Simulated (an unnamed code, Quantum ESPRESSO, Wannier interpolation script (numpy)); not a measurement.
# 1T CoS2 monolayer: intrinsic spin Hall effect

Wanted: a Wannier model of 1T CoS2 monolayer with spin–orbit coupling and its spin Hall conductivity.

Method: PBE with U = 3.5 eV on Co, plane waves, spinors with spin–orbit coupling; Wannier interpolation on the unnamed code's states.

## 1. The structure

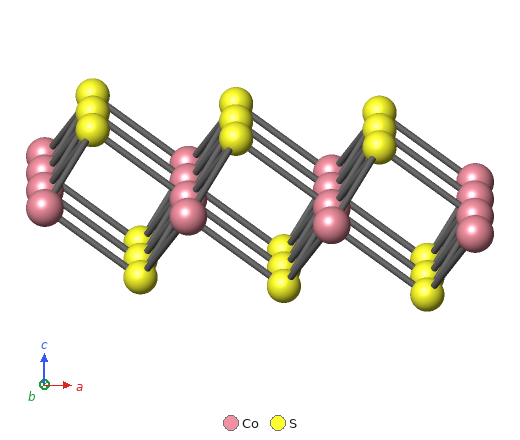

The starting structure, seen nearly edge on (cobalt pink, sulfur yellow). 3×3×1 cells are drawn. Some periodic images of atoms are drawn too.

The cell holds 3 atoms: 1 Co and 2 S. Its edges and angles: a = 3.169 Å, b = 3.169 Å, c = 15.670 Å, α = 90.0°, β = 90.0°, γ = 120.0°. own sheet built from covalent radii, 13 A of vacuum; start for a relaxation. Vacuum lies along c.

 

## 2. Coarse relaxation

The built sheet is only a guess, so atoms and in-plane cell are relaxed first, cheaply: no spin–orbit coupling and a coarse mesh. The height of the cell is held.

The input, input.yaml:

```yaml
crystal:
  lattice:
    - [3.16932, 0.0, 0.0]
    - [-1.58466, 2.744712, 0.0]
    - [0.0, 0.0, 15.67]
  atoms:
    - { symbol: Co, position: [0.0, 0.0, 0.5], spin: 3.0 }
    - { symbol: S, position: [0.33333333, 0.66666667, 0.58505995] }
    - { symbol: S, position: [0.66666667, 0.33333333, 0.41494005] }
magnetization:
  spin_polarized: true
kpoints:
  mp_grid: { grid: [6, 6, 1] }
scf:
  occupations: { method: fermi_dirac, width: 0.05 }
  max_iter: 100
  lower_state_search: "off"
hamiltonian:
  xc: pbe
  hubbard: { sites: [{ species: Co, l: d, u_eff: 3.5 }] }
  pseudopotentials: { kind: paw, paw: { folder: soft_1 } }
relax:
  adjacent_minimum: "off"
  f_tol: 0.05
  max_steps: 40
  cell: { fix: [c, alpha, beta] }
```

Command:

```sh
dft run input.yaml --threads 4 --pin off --max-ram 10240MiB --backend cpu --events-out ev --progress --plain --runs-dir out
```

Numbers of over 12 decimals in the logs are rounded to 6 here.

The log of the run:

```text
Co: projections on atomic orbitals take those of the free atom [Ne] 3s2 3p6 3d7 4s2, of charge +0.00 (hamiltonian.pseudopotentials.projection_atoms); the dataset's partial waves leave at most 1.3e-6 of an orbital's norm unspanned inside its sphere
[...]
F+E_penalty+E_count = -6928.64534977 eV   max|allowed force component| = 3.544e-3 eV/Å   (the final SCF, on the basis selected at the relaxed cell)
  cell:  # Å, volume = 138.3980 Å³
    - [3.193487, 0, 0]
    - [-1.596743, 2.765640, 0]
    - [0, 0, 15.67]
  atoms:
    - { symbol: Co, position: [0, 0, 0.500000] }
    - { symbol: S, position: [0.333333, 0.666667, 0.582057] }
    - { symbol: S, position: [0.666667, 0.333333, 0.417943] }
[key lines of the parts left out:]
SCF converged after 11 iterations
Magnetization: 0.0000 μB (14.5000 up, 14.5000 down)
Free energy (F): -6928.645350 eV
Fermi energy:    -1.108378 eV
P = ⅓ Tr σ = 0.0067 GPa (0.067 kbar)
```

Run time: 8.9 s. Hardware: 4 threads of Arm Neoverse V1, shared host; peak memory 0.39 GiB; 25 s of CPU time.

Step by step:

| step | energy less that of the first step (eV) | largest force component (eV/Å) | pressure (GPa) | volume (Å³) |
| --- | --- | --- | --- | --- |
| 1 | 0.0000 | 0.3278 | -0.58 | 136.31 |
| 2 | -0.0105 | 0.1498 | -0.29 | 137.66 |
| 3 | -0.0128 | 0.0037 | 0.01 | 138.40 |
| 4* | -0.0132 | 0.0035 | 0.01 | 138.40 |

Relaxation steps marked * repeat the geometry before them on a plane-wave basis chosen anew for their cell, so energy and pressure can jump there.

The run keeps the 12 symmetry operations that it works with, so distortions that break them were not tested.

| cell as run | before | after | change |
| --- | --- | --- | --- |
| a (Å) | 3.169 | 3.193 | +0.8 % |
| b (Å) | 3.169 | 3.193 | +0.8 % |

The atoms that moved most (Å, along periodic axes as changes of fractional coordinates times the final cell, across vacuum about the mean position):

| atom | dx | dy | dz | length |
| --- | --- | --- | --- | --- |
| S3 | 0.000 | 0.000 | 0.047 | 0.047 |
| S2 | 0.000 | 0.000 | -0.047 | 0.047 |

The relaxed structure:

```cif
data_structure
_symmetry_space_group_name_H-M 'P 1'
_symmetry_Int_Tables_number 1
_cell_length_a 3.1935
_cell_length_b 3.1935
_cell_length_c 15.6700
_cell_angle_alpha 90.000
_cell_angle_beta 90.000
_cell_angle_gamma 120.000
_cell_volume 138.40
loop_
_atom_site_label
_atom_site_type_symbol
_atom_site_fract_x
_atom_site_fract_y
_atom_site_fract_z
_atom_site_occupancy
Co1 Co 0.00000 0.00000 0.50000 1
S2 S 0.33333 0.66667 0.58206 1
S3 S 0.66667 0.33333 0.41794 1
```

## 3. Relaxation

A finer mesh and a tighter force limit carry the relaxation on; a new start also renews the basis for the changed cell.

input.yaml, the sections that differ from step 2:

```yaml
crystal:
  lattice:
    - [3.1934865025, 0.0, 0.0]
    - [-1.5967432512, 2.7656404378, 0.0]
    - [0.0, 0.0, 15.67]
  atoms:
    - { symbol: Co, position: [0.0, 0.0, 0.5], spin: 3.0 }
    - { symbol: S, position: [0.3333333333, 0.6666666667, 0.5820570996] }
    - { symbol: S, position: [0.6666666667, 0.3333333333, 0.4179429004] }
kpoints:
  mp_grid: { grid: [9, 9, 1] }
relax:
  adjacent_minimum: "off"
  f_tol: 0.01
  max_steps: 60
  cell: { fix: [c, alpha, beta] }
# magnetization, scf, hamiltonian: as in step 2
```

The log of the run:

```text
[...]
Crystal: 3 atoms, lattice volume = 138.398 Å³
Basis set: ecut = 420 eV, 2741 PW (Γ), exchange–correlation on 48×48×216 points (8 copies of the dense FFT grid, shifted against one another)
Bands: 20, of which v1, the nominal top of the filled ones, is band 15 counted from 1 (14 counted from 0)
Symmetry: 12 space group operations
[...]
Occupation matrices written to <dir>
--- Relaxed structure (3 steps of the walk, 3 accepted, 1 SCFs on fresh bases) ---
[...]
cell:  # Å, volume = 135.8186 Å³
    - [3.163587, -2.8597190310428638e-11, 0]
    - [-1.581794, 2.739747, 0]
    - [0, 0, 15.67]
  atoms:
    - { symbol: Co, position: [0, 0, 0.500000] }
    - { symbol: S, position: [0.333333, 0.666667, 0.583965] }
    - { symbol: S, position: [0.666667, 0.333333, 0.416035] }
[key lines of the parts left out:]
SCF converged after 6 iterations
Magnetization: -0.0000 μB (14.5000 up, 14.5000 down)
Free energy (F): -6928.650234 eV
Fermi energy:    -1.042047 eV
P = ⅓ Tr σ = 0.0082 GPa (0.082 kbar)
```

The job ended after 8.2 s (4 threads; peak memory 0.43 GiB).

Relaxation path:

| step | energy less that of the first step (eV) | largest force component (eV/Å) | pressure (GPa) | volume (Å³) |
| --- | --- | --- | --- | --- |
| 1 | 0.0000 | 0.1311 | 0.01 | 138.40 |
| 2 | -0.0049 | 0.0519 | 0.01 | 136.77 |
| 3 | -0.0057 | 0.0005 | 0.01 | 135.82 |
| 4* | -0.0054 | 0.0004 | 0.01 | 135.82 |

Relaxation steps marked * repeat the geometry before them on a plane-wave basis chosen anew for their cell, so energy and pressure can jump there.

The run keeps the 12 symmetry operations that it works with, so distortions that break them were not tested.

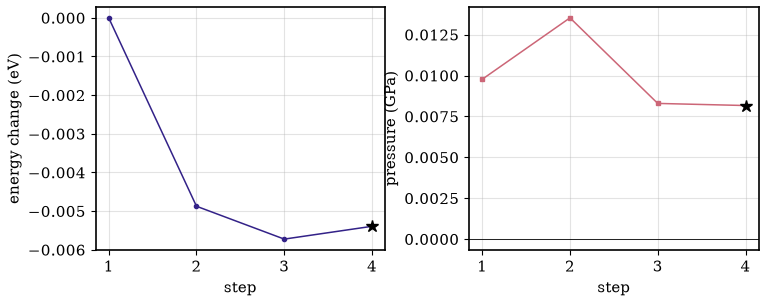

Energy and pressure along the relaxation. Stars mark steps on a basis chosen anew.

| cell as run | before | after | change |
| --- | --- | --- | --- |
| a (Å) | 3.193 | 3.164 | -0.9 % |
| b (Å) | 3.193 | 3.164 | -0.9 % |

The atoms that moved most (Å, along periodic axes as changes of fractional coordinates times the final cell, across vacuum about the mean position):

| atom | dx | dy | dz | length |
| --- | --- | --- | --- | --- |
| S3 | 0.000 | 0.000 | -0.030 | 0.030 |
| S2 | 0.000 | 0.000 | 0.030 | 0.030 |

The relaxed structure:

```cif
data_structure
_symmetry_space_group_name_H-M 'P 1'
_symmetry_Int_Tables_number 1
_cell_length_a 3.1636
_cell_length_b 3.1636
_cell_length_c 15.6700
_cell_angle_alpha 90.000
_cell_angle_beta 90.000
_cell_angle_gamma 120.000
_cell_volume 135.82
loop_
_atom_site_label
_atom_site_type_symbol
_atom_site_fract_x
_atom_site_fract_y
_atom_site_fract_z
_atom_site_occupancy
Co1 Co 0.00000 0.00000 0.50000 1
S2 S 0.33333 0.66667 0.58397 1
S3 S 0.66667 0.33333 0.41603 1
```

The relaxations use PAW potentials, the runs below norm-conserving ones.

## 4. SCF on spinors

Anomalous and spin Hall currents need spin–orbit coupling here, so the states are spinors from the start. The run fixes the density and the energy scale for the windows of the Wannier step. With the coupling on, the direction of the moments lowers the symmetry and decides which components may be finite. A path through the zone is solved too, as a test for the model.

Starting order: parallel moments, majority spin along (0.00, 0.00, 1.00).

The input, input.yaml:

```yaml
crystal:
  lattice:
    - [3.1635873718, 0.0, 0.0]
    - [-1.5817936859, 2.7397470311, 0.0]
    - [0.0, 0.0, 15.67]
  atoms:
    - { symbol: Co, position: [0.0, 0.0, 0.5], spin: 3.0, spin_axis: [0.0, 0.0, 1.0] }
    - { symbol: S, position: [0.3333333333, 0.6666666667, 0.5839653775] }
    - { symbol: S, position: [0.6666666667, 0.3333333333, 0.4160346225] }
kpoints:
  mp_grid: { grid: [8, 8, 1] }
  band_path:
    path:
      - [0.0, 0.0, 0.0]
      - [0.5, 0.0, 0.0]
      - [0.3333333333, 0.3333333333, 0.0]
      - [0.0, 0.0, 0.0]
    npoints: 15
scf:
  occupations: { method: fermi_dirac, width: 0.05 }
  n_extra_bands: 9
  max_iter: 120
  lower_state_search: "off"
hamiltonian:
  xc: pbe
  pseudopotentials: { kind: nc_fr }
  hubbard: { sites: [{ species: Co, l: d, u_eff: 3.5 }] }
magnetization:
  noncollinear: true
  spin_orbit: true
basis:
  ecutwfc: 1040.0
output:
  write_bands: true
  eigenvalues: true
checkpoint:
  write: ck
```

The log of the run:

```text
Warning: basis.ecutwfc = 1040 eV is below the records' recommended 1306.14654 eV, and the density's cutoff is lower with it unless basis.ecutrho_ratio is high enough to keep the records' density cutoff: compare with a run at a higher cutoff
[...]
Crystal: 3 atoms, lattice volume = 135.819 Å³
Basis set: ecut = 1040 eV, 10325 PW (Γ)
Bands: 38, of which v1, the nominal top of the filled ones, is band 29 counted from 1 (28 counted from 0)
Symmetry: 6 space group operations + 6 with time reversal
[...]
k-points: 10 of 64 (time reversal used)
Projection manifold: j_resolved (fully-relativistic pseudo-atomic orbitals)
[...]
Starting moments: Σ|m| = 3 μB on 1 of 3 sites
[...]
SCF iter   1: F=—  HF=-4761.415085 eV  |F-HF|=—  |Δ(HF+E_count)|=         —  Δρ=1.05e-1  dr2=3.81e0  dr2_m=3.46e0  ethr=3.10e-3  |M|=1.31e0 ∫|m|=1.71e0 μB  |m|>n=1.1e-1 m-floor=1.1e-1 τ_xc=0.0e0 mc-row=1.1e-1  β_m=0.30  ⟨swp⟩=14.7  Hψ=2886  notcnv=0  defer=8
[...]
SCF iter  10: F=—  HF=-4762.394537 eV  |F-HF|=—  |Δ(HF+E_count)|=   2.77e-2  Δρ=1.71e-2  dr2=9.21e-4  dr2_m=9.10e-2  ethr=8.92e-7  |M|=7.38e-1 ∫|m|=1.18e0 μB  |m|>n=1.3e-1 m-floor=2.6e-1 τ_xc=1.2e-2 mc-row=2.6e-1 uncertified=24876  β_m=0.30  ⟨swp⟩=3.5  Hψ=861  notcnv=0  defer=21
[...]
spin-set hold released at iteration 10 (site moments contracting): the magnetisation degrees of freedom join the quasi-Newton model from the next iteration; the mixer history was flushed
SCF iter  11: F=—  HF=-4762.412789 eV  |F-HF|=—  |Δ(HF+E_count)|=   1.83e-2  Δρ=1.40e-2  dr2=3.52e-3  dr2_m=6.10e-2  ethr=8.92e-7  |M|=7.37e-1 ∫|m|=1.14e0 μB  |m|>n=2.3e-1 m-floor=2.3e-1 τ_xc=1.0e-2 mc-row=2.3e-1 uncertified=26909  β_m=0.65  ⟨swp⟩=3.0  Hψ=823  notcnv=0  defer=21
[...]
SCF iter  32: F=-4762.576492 eV  HF=-4762.576492 eV  |F-HF|=1.64e-11  |Δ(HF+E_count)|=  1.57e-10  Δρ=1.97e-7  dr2=3.44e-11  dr2_m=2.34e-11  ethr=1.29e-12  |M|=8.91e-6 ∫|m|=1.34e-5 μB  |m|>n=0.0e0 m-floor=0.0e0 τ_xc=2.6e-11 mc-row=0.0e0  ⟨swp⟩=1.0  Hψ=1151  notcnv=0
[...]
SCF 1 converged in 32 iterations: F = -4762.576492 eV  dr2 = 3.44e-11
NSCF: frozen V_eff on 46 k-points
SCF converged after 32 iterations
Magnetization: |M| = 0.0000 μB,  M = (-0.0000, +0.0000, -0.0000) μB
Absolute magnetization: 0.0000 μB (∫|m|)
  site 0: m = (-0.0000, +0.0000, -0.0000) μB, |m| = 0.0000 μB  (R = 0.93 Å)
  site 1: m = (-0.0000, -0.0000, -0.0000) μB, |m| = 0.0000 μB  (R = 0.93 Å)
  site 2: m = (+0.0000, +0.0000, -0.0000) μB, |m| = 0.0000 μB  (R = 0.93 Å)
Free energy (F): -4762.576492 eV
[...]
Internal energy: -4762.558518 eV  (E = F + TS)
E sigma→0 (E₀):  -4762.567505 eV
Entropy (-TS):   -0.017974 eV (-5.991 meV/atom)
Fermi energy:    -0.990481 eV
[...]
--- Hubbard shell moments (per corrected site; Tr N, ν in electrons; μ in μ_B) ---
  shell 0: Tr N=7.8272  μ_S=(-0.0000, -0.0000, -0.0000)  μ_L=(+0.0000, +0.0000, +0.0000)  μ=(+0.0000, -0.0000, -0.0000)  ν=0.0445 along (-0.000, -0.000, -1.000)
--- Band table (eV; the first three rows and the last of 10) ---
  k-point 0: bands = [... 25 lower, -1.9426, 0.0131, 0.0131, 0.0992, 0.0992, 2.2524, 2.2524, 2.2606, ... 5 higher]
  k-point 1: bands = [... 25 lower, -1.5796, -0.5689, -0.5689, -0.0734, -0.0734, 1.4719, 1.4719, 2.0795, ... 5 higher]
  k-point 2: bands = [... 25 lower, -1.5840, -1.2565, -1.2565, -0.5826, -0.5826, 0.9462, 0.9462, 1.8891, ... 5 higher]
  k-point 9: bands = [... 25 lower, -2.3901, -1.7106, -1.7106, -1.5530, -1.5530, 0.8470, 0.8470, 1.3738, ... 5 higher]
Occupation matrices written to <dir>
```

Wall time 84 s (4 threads); peak memory 2.2 GiB; 5.5 min of CPU time.

This step gave:

| Item | Value |
| --- | --- |
| Fermi energy | -0.9905 eV |
| magnetization | 0 μB |

The spin moment about the atom, smooth weight 0.5 Å wide vanishes on all atoms.

The moments are lost.

The cutoff lies under the one recommended for these potentials, to save time; total energies need not be converged at it.

## 5. Topological invariants

The run restarts from the converged density, follows the filled states over planes of the zone, and reads parities where the symmetry of the state allows it.

input.yaml, as its differences from that of step 4:

```diff
@@ -11,9 +11,2 @@
   mp_grid: { grid: [8, 8, 1] }
-  band_path:
-    path:
-      - [0.0, 0.0, 0.0]
-      - [0.5, 0.0, 0.0]
-      - [0.3333333333, 0.3333333333, 0.0]
-      - [0.0, 0.0, 0.0]
-    npoints: 15
 scf:
@@ -32,6 +25,5 @@
   ecutwfc: 1040.0
+checkpoint:
+  read: ck
 output:
-  write_bands: true
-  eigenvalues: true
-checkpoint:
-  write: ck
+  topological_invariants: true
```

The log of the run:

```text
[...]
Crystal: 3 atoms, lattice volume = 135.819 Å³
Basis set: ecut = 1040 eV, 10325 PW (Γ)
Bands: 38, of which v1, the nominal top of the filled ones, is band 29 counted from 1 (28 counted from 0)
Symmetry: 6 space group operations + 6 with time reversal
[...]
k-points: 10 of 64 (time reversal used)
[...]
smallest gap kept 0 eV, known to 1.7e-4 eV, at k = (0.0000, 1.0000, 0.0000) in reciprocal vectors, cells: 20
  smallest direct gap kept (no minimum is searched for): 0 eV, known to 1.7e-4 eV, at k = (0.0000, 0.0000, 0.0000) in reciprocal vectors
  plane       C
  k3 = 0      –   in a cell that reaches it, or an image of one, bands 29 and 30 touch: smallest gap kept 0 eV, known to 1.7e-4 eV, at k = (0.0000, 0.0000, 0.0000) in reciprocal vectors
[key lines of the parts left out:]
Converged-ψ floor refinement (derivative, response, wavefunction or occupation consumer): ⟨swp⟩=8.9  Hψ=1788  notcnv=0
SCF converged after 3 iterations
Magnetization: |M| = 0.0000 μB,  M = (-0.0000, -0.0000, -0.0000) μB
Free energy (F): -4762.576492 eV
Fermi energy:    -0.990483 eV
```

Wall time 17 s (4 threads); peak memory 1.7 GiB; 65 s of CPU time.

Planes of the zone:

| normal | place | result |
| --- | --- | --- |
| b3 | centre | bands touch or are unresolved |

With an odd number of electrons, Kramers partners tie the last filled band to the next, so the system conducts and no index is defined.

## 6. Overlaps and projections

The dense sums are done on a tight-binding model made from this coarse mesh. The frozen window covers the Fermi energy, where the model has to be best; the outer window reaches high to give the trial orbitals states to project on.

Trial orbitals: Co 4s, Co 3d, S 3s and S 3p (28 spinor functions). The windows are counted from the Fermi energy of the run before: outer to 12.7 eV above it, frozen to 3.0 eV.

input.yaml, as its differences from that of step 5:

```diff
@@ -27,3 +27,12 @@
   read: ck
+  post_process_only: true
 output:
-  topological_invariants: true
+  wannier:
+    kmesh: [5, 5, 1]
+    projections:
+      - { species: Co, l: s, shell: 4 }
+      - { species: Co, l: d, shell: 3 }
+      - { species: S, l: s, shell: 3 }
+      - { species: S, l: p, shell: 3 }
+    seedname: w
+    disentanglement: { window: [-15.46, 11.75], frozen_window: [-15.46, 2.01] }
```

The log of the run:

```text
[...]
davidson cushion auto → off  (block headroom 9 ≥ Hubbard manifold empty extent 3; pin scf.eigensolver.cushion to override)
Crystal: 3 atoms, lattice volume = 135.819 Å³
Basis set: ecut = 1040 eV, 10325 PW (Γ)
Bands: 38, of which v1, the nominal top of the filled ones, is band 29 counted from 1 (28 counted from 0)
Symmetry: 6 space group operations + 6 with time reversal
[...]
k-points: 10 of 64 (time reversal used)
Projection manifold: j_resolved (fully-relativistic pseudo-atomic orbitals)
[...]
SCF 1: post-processed at a frozen density
[...]
WARN: eigensolver did not converge (k=0): 4 band(s) unlocked after 20 sweeps at ethr=1.77e-12 eV (storage-precision floor; scheduled 1.00e-12 eV) (lowest unlocked band 34, counted from 0; max residual 9.23e-4 eV among the unlocked bands, 9.23e-4 eV over every band; other slots of this pass that fall short are told together in one closing line; warning suppressed until the next SCF loop or pass starts)
WARN: eigensolver did not converge in 6 slots of this pass, the one above among them; of largest residual over every band (k=2): 4 band(s) unlocked (lowest unlocked band 34, counted from 0; max residual 3.16e-2 eV among the unlocked bands, 3.16e-2 eV over every band); of lowest unlocked band (k=0): band 34
the Wannier pass solved 6 of the 25 points of its mesh, and has the states at the others by symmetry: states obtained by the crystal's operations at points that were solved too leave a residual of 3.05e-13 eV (read by the count's bands and the next), within 1.11e-5 eV
[...]
post-processed at a frozen density (a non-self-consistent diagonalisation pass)
Frozen density: held to its close (this run's Kohn–Sham map moves it by 1.001 times the closing residual that it is held to, a close tighter than 2.5e-8 e/Å³ being held as that figure; up to 4 times is held)
Magnetization: |M| = 0.0000 μB,  M = (-0.0000, +0.0000, -0.0000) μB
Absolute magnetization: 0.0000 μB (∫|m|)
  site 0: m = (-0.0000, +0.0000, -0.0000) μB, |m| = 0.0000 μB  (R = 0.93 Å)
  site 1: m = (-0.0000, -0.0000, -0.0000) μB, |m| = 0.0000 μB  (R = 0.93 Å)
  site 2: m = (+0.0000, +0.0000, -0.0000) μB, |m| = 0.0000 μB  (R = 0.93 Å)
Free energy (F): -4762.576492 eV
[...]
Internal energy: -4762.558518 eV  (E = F + TS)
E sigma→0 (E₀):  -4762.567505 eV
Entropy (-TS):   -0.017974 eV (-5.991 meV/atom)
Fermi energy:    -0.990481 eV
[...]
--- Hubbard shell moments (per corrected site; Tr N, ν in electrons; μ in μ_B) ---
  shell 0: Tr N=7.8272  μ_S=(-0.0000, +0.0000, -0.0000)  μ_L=(+0.0000, +0.0000, +0.0000)  μ=(+0.0000, +0.0000, -0.0000)  ν=0.0445 along (-0.000, -0.000, -1.000)
--- Band table (eV; the first three rows and the last of 10) ---
  k-point 0: bands = [... 25 lower, -1.9426, 0.0131, 0.0131, 0.0992, 0.0992, 2.2524, 2.2524, 2.2606, ... 5 higher]
  k-point 1: bands = [... 25 lower, -1.5796, -0.5689, -0.5689, -0.0734, -0.0734, 1.4719, 1.4719, 2.0795, ... 5 higher]
  k-point 2: bands = [... 25 lower, -1.5840, -1.2565, -1.2565, -0.5826, -0.5826, 0.9462, 0.9462, 1.8891, ... 5 higher]
  k-point 9: bands = [... 25 lower, -2.3901, -1.7106, -1.7106, -1.5530, -1.5530, 0.8470, 0.8470, 1.3738, ... 5 higher]
```

It took 44 s on 4 threads; peak memory 1.6 GiB; 2.9 min of CPU time.

The run warns that some states missed the solver's threshold; the test on the path below shows whether that reached the model.

The run wrote the overlaps, projections and energies for the next step.

(Part 1 of 2 ends here.)

[Logs and program files are shortened in this print: banners, set-up blocks, solver, clock and traceback lines can be left out without a mark of their own.]

[Logs are printed without paths, hosts, clocks, repeated set-up lines and the standing remarks that a program may print on its own settings, such as how far it seeks lower states.]

[Hosts, paths, dates, database ids (printed as entryN), source tags and the programs' standing remarks are cut or masked in the printed files.]

[Where a cell is said to come from a database of computed structures, the database is the Materials Project.]

[Lattice constants of own cells that a recipe calls measured were typed without a cited source.]

[This study's Quantum ESPRESSO runs used version 7.5.]
